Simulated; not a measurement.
# One shape, several levels: triplet SnH4

Wanted: a comparison of 6 runs (UHF/STO-3G, U-r2SCAN0/STO-3G, U-wB97M-V/STO-3G, UPBE/STO-3G, UPBE0/STO-3G, USVWN5/STO-3G) of triplet SnH4. 

Program for the calculation: unnamed code.

34 further runs of the same task are left out: 9 that didn't finish, 25 set aside as unsound or not needed.

## Step 1: Starting point

SnH4: 5 atoms, total charge 0, spin state triplet. SMILES of the parent species: `[H][Sn]([H])([H])[H]`. Geometry: a GFN2-xTB relaxation, a rough one for these elements and not checked as a minimum. That shape belongs to the parent species and isn't relaxed for this state.

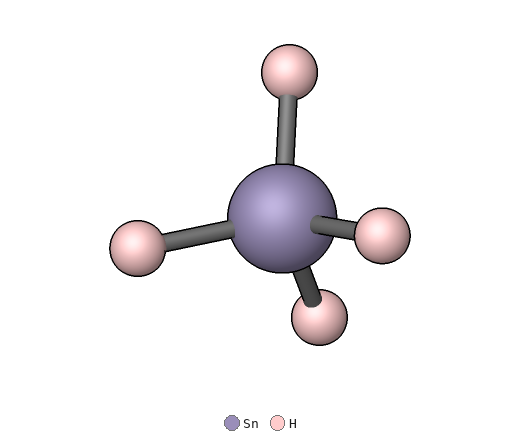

Viewed from a chosen angle; tin purple, hydrogen pink.

## Step 2: A single-point energy at UHF/STO-3G (run 1)

Input file job.yaml:

```yaml
crystal:
  periodic: [false, false, false]
  atoms:
    - symbol: Sn
      position_ang: [-0.000990, -0.000230, -0.000480]
    - symbol: H
      position_ang: [0.011990, -0.018470, 1.638220]
    - symbol: H
      position_ang: [1.540690, 0.010760, -0.554870]
    - symbol: H
      position_ang: [-0.779740, 1.342080, -0.527140]
    - symbol: H
      position_ang: [-0.771950, -1.334140, -0.555740]
basis:
  gaussian: {orbitals: STO-3G}
accuracy: high
hamiltonian: {xc: hf}
magnetization: {spin_polarized: true, initial_magnetization: 2}
```

Command:

```bash
$ dft run job.yaml --threads 1 --pin off --max-ram 2610MiB --events-out events.jsonl --progress --plain --runs-dir runs
```

What it wrote:

```text
Warning: RAYON_NUM_THREADS=1 ignored (pool sized by the plan → 1); use --threads N
Functional definition: HF
  name "HF"
  exchange = exact_x
  correlation = 0
547 factors; integrals over basis functions are off by at most 4.9e-9 eV
mean field evaluation 1: about -162317.0587 eV, gradient 7.1e0 eV
mean field evaluation 2: about -162317.1638 eV, gradient 7.1e0 eV
mean field evaluation 4: about -162318.9072 eV, gradient 3.0e0 eV
mean field evaluation 8: about -162319.5101 eV, gradient 1.1e0 eV
mean field evaluation 16: about -162321.2180 eV, gradient 3.0e-5 eV
mean field evaluation 32: about -162319.9162 eV, gradient 4.2e0 eV
mean field evaluation 64: about -162318.0638 eV, gradient 3.1e0 eV
mean field evaluation 96: about -162317.9190 eV, gradient 2.1e0 eV
mean field -162321.22500590 eV, -5965.1949936887 hartree, gradient 1.3e-8 eV, S^2 2.007126; 2 other end points of the search recorded, 0 dependent functions left out
reference -162321.22500590 eV, -5965.1949936887 hartree; 28, 26 occupied and 3, 5 virtual orbitals, 547 factors
Total energy: -162321.22500590 eV, -5965.1949936887 hartree
```

Wall time 1.1 s (1 thread of Arm Neoverse V1, shared host).

## Step 3: The energy at U-r2SCAN0/STO-3G (run 2)

Input file input.yaml:

```yaml
crystal:
  periodic: [false, false, false]
  atoms:
    - {symbol: Sn, position_ang: [-0.000990, -0.000230, -0.000480]}
    - {symbol: H, position_ang: [0.011990, -0.018470, 1.638220]}
    - {symbol: H, position_ang: [1.540690, 0.010760, -0.554870]}
    - {symbol: H, position_ang: [-0.779740, 1.342080, -0.527140]}
    - {symbol: H, position_ang: [-0.771950, -1.334140, -0.555740]}
basis:
  gaussian:
    orbitals: STO-3G
magnetization:
  spin_polarized: true
  initial_magnetization: 2
hamiltonian:
  xc: {name: r2SCAN0}
accuracy: high
```

Command:

```bash
$ dft run input.yaml --threads 1 --pin off --max-ram 2610MiB --events-out events.jsonl --progress --plain --runs-dir runs
```

What it wrote:

```text
Warning: RAYON_NUM_THREADS=1 ignored (pool sized by the plan → 1); use --threads N
Functional definition: r2SCAN0
  name "r2SCAN0"
  parameter a = 0.25
  parameter k0 = 0.174
  parameter k1 = 0.065
  parameter a1 = 4.9479
  exchange = (1 - a)*r2scan_x(k0 = k0, k1 = k1, a1 = a1) + a*exact_x
  correlation = r2scan_c
547 factors; integrals over basis functions are off by at most 4.9e-9 eV
mean field evaluation 1: about -162383.5516 eV, gradient 8.2e0 eV
mean field evaluation 2: about -162383.5919 eV, gradient 1.0e1 eV
mean field evaluation 4: about -162385.8143 eV, gradient 2.5e0 eV
mean field evaluation 8: about -162386.2252 eV, gradient 1.4e-1 eV
mean field evaluation 16: about -162386.2127 eV, gradient 3.7e-4 eV
mean field -162386.21266141 eV, -5967.5832459787 hartree, gradient 4.7e-8 eV, S^2 2.003052; 0 other end points of the search recorded, 0 dependent functions left out
reference -162386.21266209 eV, -5967.5832460037 hartree; 28, 26 occupied and 3, 5 virtual orbitals, 547 factors
Total energy: -162386.21266209 eV, -5967.5832460037 hartree
```

Wall time 8.1 s (1 thread of Arm Neoverse V1, shared host); peak memory 0.24 GiB.

Runs 3 to 5 aren't shown in full; the table further down has their settings and results.

## Step 4: The energy at USVWN5/STO-3G (run 6)

Input file in.yaml:

```yaml
crystal:
  periodic: [false, false, false]
  atoms:
    - {symbol: Sn, position_ang: [-0.000990, -0.000230, -0.000480]}
    - {symbol: H, position_ang: [0.011990, -0.018470, 1.638220]}
    - {symbol: H, position_ang: [1.540690, 0.010760, -0.554870]}
    - {symbol: H, position_ang: [-0.779740, 1.342080, -0.527140]}
    - {symbol: H, position_ang: [-0.771950, -1.334140, -0.555740]}
basis:
  gaussian:
    orbitals: STO-3G
magnetization:
  spin_polarized: true
  initial_magnetization: 2
hamiltonian:
  xc: {name: SVWN5}
accuracy: high
```

Command:

```bash
$ dft run in.yaml --threads 1 --pin off --max-ram 2610MiB --events-out events.jsonl --progress --plain --runs-dir runs
```

What it wrote:

```text
Warning: RAYON_NUM_THREADS=1 ignored (pool sized by the plan → 1); use --threads N
Functional definition: SVWN5
  name "SVWN5"
  exchange = slater_x
  correlation = vwn5_c
547 factors; integrals over basis functions are off by at most 4.9e-9 eV
mean field evaluation 1: about -162217.7362 eV, gradient 1.3e1 eV
mean field evaluation 2: about -162214.1542 eV, gradient 1.7e1 eV
mean field evaluation 4: about -162217.4745 eV, gradient 1.1e1 eV
mean field evaluation 8: about -162220.5110 eV, gradient 5.2e-2 eV
mean field evaluation 16: about -162217.6260 eV, gradient 8.6e0 eV
mean field evaluation 32: about -162218.7541 eV, gradient 3.2e0 eV
mean field evaluation 64: about -162217.6728 eV, gradient 8.4e0 eV
mean field evaluation 96: about -162220.5357 eV, gradient 1.1e0 eV
mean field -162220.43593942 eV, -5961.4910638131 hartree, gradient 7.0e-8 eV, S^2 2.001060; 10 other end points of the search recorded, 0 dependent functions left out
reference -162220.43594113 eV, -5961.4910638759 hartree; 28, 26 occupied and 3, 5 virtual orbitals, 547 factors
Total energy: -162220.43594113 eV, -5961.4910638759 hartree
```

It took 6 s on 1 thread of Arm Neoverse V1, shared host; peak memory 0.11 GiB.

## Step 5: Overview of the runs

```
run             level   energy (Eh)   ⟨S²⟩  wall time
  1        UHF/STO-3G  -5965.194994  2.007      1.1 s
  2  U-r2SCAN0/STO-3G  -5967.583246  2.003      8.1 s
  3  U-wB97M-V/STO-3G  -5967.379463  2.000       26 s
  4       UPBE/STO-3G  -5966.673935  2.002       11 s
  5      UPBE0/STO-3G  -5967.008074  2.002        3 s
  6     USVWN5/STO-3G  -5961.491064  2.001        6 s
```

## Step 6: What came out

| quantity | value |
| --- | --- |
| run 6: total energy | -5961.49106 Eh |
| run 6: ⟨S²⟩ | 2.001 |

**Reading.** Totals of different functionals can't be ranked against each other. In runs 1, 2, 3, 4, 5, 6 the basis is minimal, so the values are rough. In runs 1, 2, 3, 4, 5, 6 relativity is left out where basis or elements ask for it. All runs together took 55 s, the longest 26 s.
